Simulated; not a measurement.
# fcc Ni(111) / fcc Pt(111) interface: specific resistance, part 3 of 3

Wanted: 2AR for the fcc Ni(111) / fcc Pt(111) interface, at several levels.

unnamed code; plane-wave DFT, PBE, PAW files, collinear spin; ballistic transport by layer matching (Landauer), zero bias; PAW set soft_1 (the session's first sound run).

So far, spin asymmetry γ: step 3 (resistance: PBE) -0.131; step 5 (least span asked of the mesh across the current 40 Å, PBE) -0.196; step 7 (LDA, other starting moments) -0.113; step 9 (r2SCAN, other starting moments) 0.121.

## (10) Transmission: PBE on the lower metal's lattice, k-mesh 17×17×1, in plane spacing 2.4918 Å

The common lattice is now the lower metal's own, which puts all the misfit on the upper one. To save time only the energies from -0.06 to 0.06 eV are solved. The mesh is 56×56 and the cutoff, the files' own for this level, 420 eV.

This step: plane-wave DFT, PBE, PAW files, collinear spin; ballistic transport by layer matching (Landauer), zero bias; PAW set soft_1.

The cell differs from the one that the last finished run ended in (a 2.632 → 2.492 Å, b 2.632 → 2.492 Å, c 39.021 → 43.550 Å).

File input.yaml:

```yaml
crystal:
  lattice:
    - [2.4918442969, 0.0, 0.0]
    - [-1.2459221485, 2.1580004634, 0.0]
    - [0.0, 0.0, 43.5499078807]
  atoms:
    - { symbol: Ni, position: [0.0, 0.0, 0.0229621611], spin: 1.0 }
    - { symbol: Ni, position: [0.3333333333, 0.6666666667, 0.0696805687], spin: 1.0 }
    - { symbol: Ni, position: [0.6666666667, 0.3333333333, 0.1163989763], spin: 1.0 }
    - { symbol: Ni, position: [0.0, 0.0, 0.163117384], spin: 1.0 }
    - { symbol: Ni, position: [0.3333333333, 0.6666666667, 0.2098357916], spin: 1.0 }
    - { symbol: Ni, position: [0.6666666667, 0.3333333333, 0.2565541992], spin: 1.0 }
    - { symbol: Ni, position: [0.0, 0.0, 0.3032726069], spin: 1.0 }
    - { symbol: Ni, position: [0.3333333333, 0.6666666667, 0.3499910145], spin: 1.0 }
    - { symbol: Ni, position: [0.6666666667, 0.3333333333, 0.3967094221], spin: 1.0 }
    - { symbol: Pt, position: [0.0, 0.0, 0.4522649777] }
    - { symbol: Pt, position: [0.3333333333, 0.6666666667, 0.5166576812] }
    - { symbol: Pt, position: [0.6666666667, 0.3333333333, 0.5810503846] }
    - { symbol: Pt, position: [0.0, 0.0, 0.6454430881] }
    - { symbol: Pt, position: [0.3333333333, 0.6666666667, 0.7098357916] }
    - { symbol: Pt, position: [0.6666666667, 0.3333333333, 0.7742284951] }
    - { symbol: Pt, position: [0.0, 0.0, 0.8386211986] }
    - { symbol: Pt, position: [0.3333333333, 0.6666666667, 0.903013902] }
    - { symbol: Pt, position: [0.6666666667, 0.3333333333, 0.9674066055] }
magnetization:
  spin_polarized: true
kpoints:
  mp_grid: { grid: [17, 17, 1] }
hamiltonian:
  xc: pbe
  pseudopotentials: { kind: paw, paw: { folder: soft_1 } }
scf:
  occupations: { method: fermi_dirac, width: 0.1 }
output:
  transmission:
    leads: [[3, 4], [12, 13]]
    kmesh: [56, 56]
    e_range: [-0.06, 0.06]
    de: 0.04
  write_potential: true
  write_density: true
  volumetric_format: npy
```

Command:

```sh
$ dft run input.yaml --threads 4 --pin off --max-ram 15360MiB --backend cpu --events-out ev --progress --plain --runs-dir out
```

Numbers of over 12 decimals in the logs are rounded to 6 here.

Output:

```text
[...]
Crystal: 18 atoms, lattice volume = 234.185 Å³
Basis set: ecut = 420 eV, 4423 PW (Γ)
Bands: 200, of which v1, the nominal top of the filled ones, is band 162 counted from 1 (161 counted from 0)
Symmetry: 12 space group operations
[...]
k-points: 33 of 289
[...]
Starting moments: Σ|m| = 9 μB on 9 of 18 sites
[...]
SCF iter   1: F=—  HF=-165266.864345 eV  |F-HF|=—  |Δ(HF+E_count)|=         —  Δρ=1.22e-1 (↑7.54e-2 ↓1.22e-1)  dr2=3.47e3  dr2_m=1.19e1  M=1.565 μB ∫|m|=1.796 μB  β_m=0.30  ethr=3.10e-3  ⟨swp⟩=5.1  Hψ=42307  notcnv=0  defer=540
[...]
SCF iter  25: F=-165273.377140 eV  HF=-165273.377140 eV  |F-HF|=6.98e-8  |Δ(HF+E_count)|=  5.82e-11  Δρ=1.52e-6 (↑4.91e-7 ↓1.52e-6)  dr2=7.05e-8  dr2_m=6.49e-10  M=6.090 μB ∫|m|=6.904 μB  ethr=1.67e-11  ⟨swp⟩=8.1  Hψ=48639  notcnv=0
SCF 1 converged in 25 iterations: F = -165273.377140 eV  dr2 = 7.05e-8
[...]
transmission: 2030 of 20300 steps passed
transmission: 4060 of 20300 steps passed
[...]
transmission: 20300 of 20300 steps passed
SCF converged after 25 iterations
Magnetization: 6.0903 μB (165.0452 up, 158.9548 down)
Absolute magnetization: 6.9140 μB (∫|ρ↑−ρ↓|, with the PAW one-centre terms)
[...]
Per-site moments (μB) at R_I (Å): [(0.737185, 1.027886), (0.696053, 1.027886), (0.672883, 1.027886), (0.670418, 1.027886), (0.670919, 1.027886), (0.670418, 1.027886), (0.672883, 1.027886), (0.696053, 1.027886), (0.737185, 1.027886), (0.082991, 1.027886), (0.017439, 1.027886), (4.467366762902109e-5, 1.027886), (-0.000627763, 1.027886), (0.000611771, 1.027886), (-0.000627763, 1.027886), (4.467366762850224e-5, 1.027886), (0.017439, 1.027886), (0.082991, 1.027886)]
Free energy (F): -165273.377140 eV
[...]
Internal energy: -165272.544840 eV  (E = F + TS)
E sigma→0 (E₀):  -165272.960990 eV
Entropy (-TS):   -0.832300 eV (-46.239 meV/atom)
Fermi energy:    20.992845 eV
[...]
--- Band table (eV; the first three rows and the last of 66) ---
  k-point 0 ↑: bands = [... 158 lower, 20.2405, 20.2563, 20.3484, 20.3484, 20.7098, 20.7098, 20.7151, 20.7151, ... 34 higher]
  k-point 1 ↑: bands = [... 158 lower, 20.2445, 20.3523, 20.4569, 20.4974, 20.5211, 20.6248, 20.6505, 20.6566, ... 34 higher]
  k-point 2 ↑: bands = [... 158 lower, 20.1117, 20.1375, 20.2465, 20.2840, 20.3613, 20.4864, 20.4984, 20.5166, ... 34 higher]
  k-point 32 ↓: bands = [... 158 lower, 21.0717, 21.0759, 21.1475, 21.1478, 25.3419, 25.3680, 25.4440, 25.5752, ... 34 higher]
--- Transmission ---
  basis      : 55 plane waves across, 35 finite elements along
  points     : 290, standing for a mesh of 56 x 56
[...]
channels       : 6.304209e-1 up, 1.739796e0 down
[...]
slowest decay  : 0.0256 /Å at (0.0179, 0.0179)
[...]
channels       : 9.190051e-1 up, 9.190051e-1 down
[...]
slowest decay  : 0.0409 /Å at (0.1964, 0.1429)
  junction   : crystal 0 to crystal 1, 9.46 to 28.81 Å
    transmission   : 4.601319e-1 up, 7.521545e-1 down
[...]
```

Wall time 3.1 min (4 threads of Arm Neoverse V2, shared host); peak memory 2.6 GiB; 12 min of CPU time.

This step gave:

```
free energy                        : -165273.3771 eV
energy at zero smearing            : -165272.9610 eV
Fermi energy                       : 20.99 eV
magnetization                      : 6.090 μB
absolute magnetization             : 6.914 μB
cell area                          : 5.377 Å²
step of the lead's potential       : 2.3 meV
step of the upper lead's potential : 0.9 meV
```

Per spin. Table of transmission, zone mean by energy, zero at the Fermi level:

```tsv
energy (eV)	T up	T down
-0.0600	0.458	0.763
-0.0200	0.460	0.752
0.0200	0.466	0.744
0.0600	0.460	0.726
```

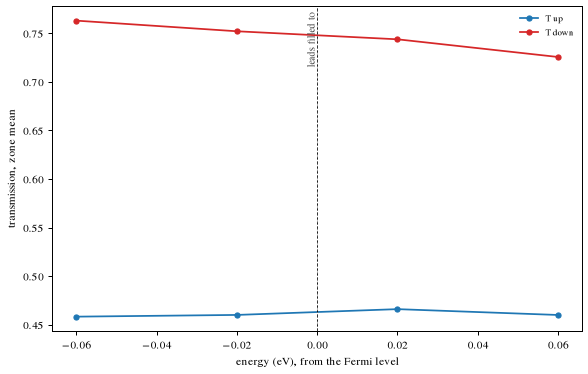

Transmission, zone mean against energy.

Nearest the Fermi level spin up passes 0.460 of 0.630 channels of the lower lead and spin down 0.752 of 1.74.

## (11) Resistance: PBE on the lower metal's lattice

This step: plane-wave DFT, PBE, PAW files, collinear spin; ballistic transport by layer matching (Landauer), zero bias; specific resistance of one interface, 1/T less the mean of the leads' 1/N; PAW set soft_1.

Numbers from this step:

- area resistance: 0.4324 fΩ m²
- T over the leads' mean channel count: 0.5778
- spin asymmetry γ: -0.2480 (R down - R up) / (R down + R up)
- twice the interface resistance (2AR, or 2AR* for magnets): 0.9215 fΩ m²

2AR*, the mean of the two spins' resistances, is 0.922 fΩ m² here, against 0.744 in the first run; 57.8 % of the two leads' mean channel count pass, 59.0 % before.

## (12) Transmission: PBE on the upper metal's lattice, k-mesh 15×15×1, in plane spacing 2.7731 Å

And the upper metal's lattice, which puts it on the lower one. To save time only the energies from -0.06 to 0.06 eV are solved. The mesh is 50×50 and the cutoff, the files' own for this level, 420 eV.

This step: plane-wave DFT, PBE, PAW files, collinear spin; ballistic transport by layer matching (Landauer), zero bias; PAW set soft_1.

The cell differs from the one that the last finished run ended in (a 2.492 → 2.773 Å, b 2.492 → 2.773 Å, c 43.550 → 35.163 Å).

File input.yaml:

```yaml
crystal:
  lattice:
    - [2.7731313745, 0.0, 0.0]
    - [-1.3865656872, 2.4016022183, 0.0]
    - [0.0, 0.0, 35.1631809709]
  atoms:
    - { symbol: Ni, position: [0.0, 0.0, 0.0284388378], spin: 1.0 }
    - { symbol: Ni, position: [0.3333333333, 0.6666666667, 0.0751572454], spin: 1.0 }
    - { symbol: Ni, position: [0.6666666667, 0.3333333333, 0.1218756531], spin: 1.0 }
    - { symbol: Ni, position: [0.0, 0.0, 0.1685940607], spin: 1.0 }
    - { symbol: Ni, position: [0.3333333333, 0.6666666667, 0.2153124683], spin: 1.0 }
    - { symbol: Ni, position: [0.6666666667, 0.3333333333, 0.2620308759], spin: 1.0 }
    - { symbol: Ni, position: [0.0, 0.0, 0.3087492836], spin: 1.0 }
    - { symbol: Ni, position: [0.3333333333, 0.6666666667, 0.3554676912], spin: 1.0 }
    - { symbol: Ni, position: [0.6666666667, 0.3333333333, 0.4021860988], spin: 1.0 }
    - { symbol: Pt, position: [0.0, 0.0, 0.4577416544] }
    - { symbol: Pt, position: [0.3333333333, 0.6666666667, 0.5221343579] }
    - { symbol: Pt, position: [0.6666666667, 0.3333333333, 0.5865270614] }
    - { symbol: Pt, position: [0.0, 0.0, 0.6509197648] }
    - { symbol: Pt, position: [0.3333333333, 0.6666666667, 0.7153124683] }
    - { symbol: Pt, position: [0.6666666667, 0.3333333333, 0.7797051718] }
    - { symbol: Pt, position: [0.0, 0.0, 0.8440978753] }
    - { symbol: Pt, position: [0.3333333333, 0.6666666667, 0.9084905788] }
    - { symbol: Pt, position: [0.6666666667, 0.3333333333, 0.9728832822] }
magnetization:
  spin_polarized: true
kpoints:
  mp_grid: { grid: [15, 15, 1] }
hamiltonian:
  xc: pbe
  pseudopotentials: { kind: paw, paw: { folder: soft_1 } }
scf:
  occupations: { method: fermi_dirac, width: 0.1 }
output:
  transmission:
    leads: [[3, 4], [12, 13]]
    kmesh: [50, 50]
    e_range: [-0.06, 0.06]
    de: 0.04
  write_potential: true
  write_density: true
  volumetric_format: npy
```

Output:

```text
[...]
Crystal: 18 atoms, lattice volume = 234.185 Å³
Basis set: ecut = 420 eV, 4605 PW (Γ)
Bands: 200, of which v1, the nominal top of the filled ones, is band 162 counted from 1 (161 counted from 0)
Symmetry: 12 space group operations
[...]
k-points: 27 of 225
[...]
Starting moments: Σ|m| = 9 μB on 9 of 18 sites
[...]
SCF iter   1: F=—  HF=-165269.340477 eV  |F-HF|=—  |Δ(HF+E_count)|=         —  Δρ=1.38e-1 (↑8.16e-2 ↓1.38e-1)  dr2=3.07e3  dr2_m=1.35e1  M=1.144 μB ∫|m|=1.361 μB  β_m=0.30  ethr=3.10e-3  ⟨swp⟩=5.4  Hψ=35445  notcnv=0  defer=192
[...]
SCF iter  56: F=-165276.624357 eV  HF=-165276.624357 eV  |F-HF|=4.21e-8  |Δ(HF+E_count)|=   4.48e-9  Δρ=2.06e-6 (↑1.17e-6 ↓2.06e-6)  dr2=4.25e-8  dr2_m=5.90e-10  M=1.649 μB ∫|m|=1.790 μB  ethr=2.87e-12  ⟨swp⟩=1.8  Hψ=24661  notcnv=0
SCF 1 converged in 56 iterations: F = -165276.624357 eV  dr2 = 4.25e-8
[...]
at 8 of the mixer's solves, the last at iteration 52, it left a direction of its history that read negative out of its fit and stepped the other way along it
transmission: 1453 of 14508 steps passed
transmission: 2902 of 14508 steps passed
[...]
transmission: 14508 of 14508 steps passed
SCF converged after 56 iterations
Magnetization: 1.6489 μB (162.8245 up, 161.1755 down)
Absolute magnetization: 1.7921 μB (∫|ρ↑−ρ↓|, with the PAW one-centre terms)
[...]
Per-site moments (μB) at R_I (Å): [(0.234908, 0.946245), (0.188330, 0.946245), (0.133970, 0.946245), (0.153114, 0.946245), (0.181711, 0.946245), (0.153114, 0.946245), (0.133970, 0.946245), (0.188330, 0.946245), (0.234908, 0.946245), (0.040676, 1.041889), (0.00693232, 1.143917), (0.00112045, 1.143917), (0.00181879, 1.143917), (0.00207489, 1.143917), (0.00181879, 1.143917), (0.00112045, 1.143917), (0.00693232, 1.143917), (0.040676, 1.041889)]
Free energy (F): -165276.624357 eV
[...]
Internal energy: -165275.575934 eV  (E = F + TS)
E sigma→0 (E₀):  -165276.100145 eV
Entropy (-TS):   -1.048423 eV (-58.246 meV/atom)
Fermi energy:    20.994495 eV
[...]
--- Band table (eV; the first three rows and the last of 54) ---
  k-point 0 ↑: bands = [... 158 lower, 20.2709, 20.3187, 20.3187, 20.3603, 20.4274, 20.4660, 20.4660, 20.6109, ... 34 higher]
  k-point 1 ↑: bands = [... 158 lower, 20.3197, 20.3659, 20.3873, 20.4721, 20.4785, 20.5403, 20.5598, 20.5694, ... 34 higher]
  k-point 2 ↑: bands = [... 158 lower, 20.3590, 20.3686, 20.3949, 20.4134, 20.4950, 20.5146, 20.5832, 20.6399, ... 34 higher]
  k-point 26 ↓: bands = [... 158 lower, 20.8801, 20.9264, 20.9547, 20.9547, 23.8903, 23.8903, 23.9195, 24.1464, ... 34 higher]
--- Transmission ---
  basis      : 61 plane waves across, 31 finite elements along
  points     : 234, standing for a mesh of 50 x 50
[...]
channels       : 1.597200e0 up, 1.880400e0 down
[...]
slowest decay  : 0.0701 /Å at (0.2600, 0.2200)
[...]
channels       : 1.815200e0 up, 1.820000e0 down
[...]
slowest decay  : 0.0330 /Å at (0.3600, 0.2800)
  junction   : crystal 0 to crystal 1, 7.70 to 23.32 Å
    transmission   : 1.102944e0 up, 1.225126e0 down
[...]
```

Run time: 5.5 min. Hardware: 4 threads; peak memory 2.4 GiB.

Numbers from this step:

| Quantity | Value |
| --- | --- |
| free energy | -165276.6244 eV |
| energy at zero smearing | -165276.1001 eV |
| magnetization | 1.649 μB |
| absolute magnetization | 1.792 μB |
| cell area | 6.660 Å² |
| step of the lead's potential | 4.8 meV |
| step of the upper lead's potential | 3.1 meV |

Per spin. Transmission, zone mean against energy, zero at the Fermi level:

```tsv
energy (eV)	T up	T down
-0.0600	1.17	1.29
-0.0200	1.10	1.23
0.0200	1.03	1.13
0.0600	0.955	1.05
```

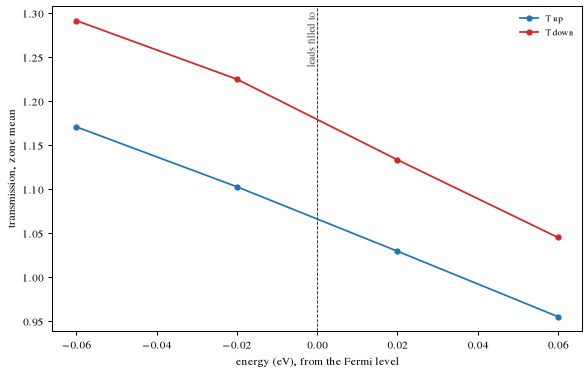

Transmission, zone mean, plotted against energy.

Nearest the Fermi level spin up passes 1.10 of 1.60 channels of the lower lead and spin down 1.23 of 1.88.

## (13) Resistance: PBE on the upper metal's lattice

This step: plane-wave DFT, PBE, PAW files, collinear spin; ballistic transport by layer matching (Landauer), zero bias; specific resistance of one interface, 1/T less the mean of the leads' 1/N; PAW set soft_1.

Numbers from this step:

- area resistance: 0.2683 fΩ m²
- T over the leads' mean channel count: 0.6495
- spin asymmetry γ: -0.06825 (R down - R up) / (R down + R up)
- twice the interface resistance (2AR, or 2AR* for magnets): 0.5391 fΩ m²

2AR*, the mean of the two spins' resistances, is 0.539 fΩ m² here, against 0.744 in the first run; 65.0 % of the two leads' mean channel count pass, 59.0 % before.

## (14) What came out

- 2AR*, PBE: 0.744 fΩ m²
- spin asymmetry γ, PBE: -0.131
- 2AR*, LDA: 0.729 fΩ m²
- spin asymmetry γ, LDA: -0.113
- 2AR*, r2SCAN: 1.28 fΩ m²
- spin asymmetry γ, r2SCAN: 0.121
- 2AR*, PBE on the lower metal's lattice: 0.922 fΩ m²
- spin asymmetry γ, PBE on the lower metal's lattice: -0.248
- 2AR*, PBE on the upper metal's lattice: 0.539 fΩ m²
- spin asymmetry γ, PBE on the upper metal's lattice: -0.0683

What this shows: One interface gives 2AR* = 0.744 fΩ m² (PBE). The functionals span 0.729 to 1.28 fΩ m². A mesh a third as fine gives 0.760 against 0.744 fΩ m². The misfit of 10.7 % is shared out in plane at constant volume, which leaves both metals far from their own cubic or hexagonal shape; the values belong to these strained forms. With a misfit of 10.7 %, the choice of the common lattice gives 0.922 on the lower metal's and 0.539 fΩ m² on the upper one's. The formula assumes diffuse scattering between interfaces; layers sit on ideal sites at each metal's own atomic volume. Spin-orbit coupling is left out, which matters for Pt. One magnetic start was tried, and the two spins conduct in parallel without mixing.

[Logs are printed without paths, hosts, clocks, repeated set-up lines and the standing remarks that a program may print on its own settings, such as how far it seeks lower states.]

[Hosts, paths, dates, database ids (printed as entryN), source tags and the programs' standing remarks are cut or masked in the printed files.]
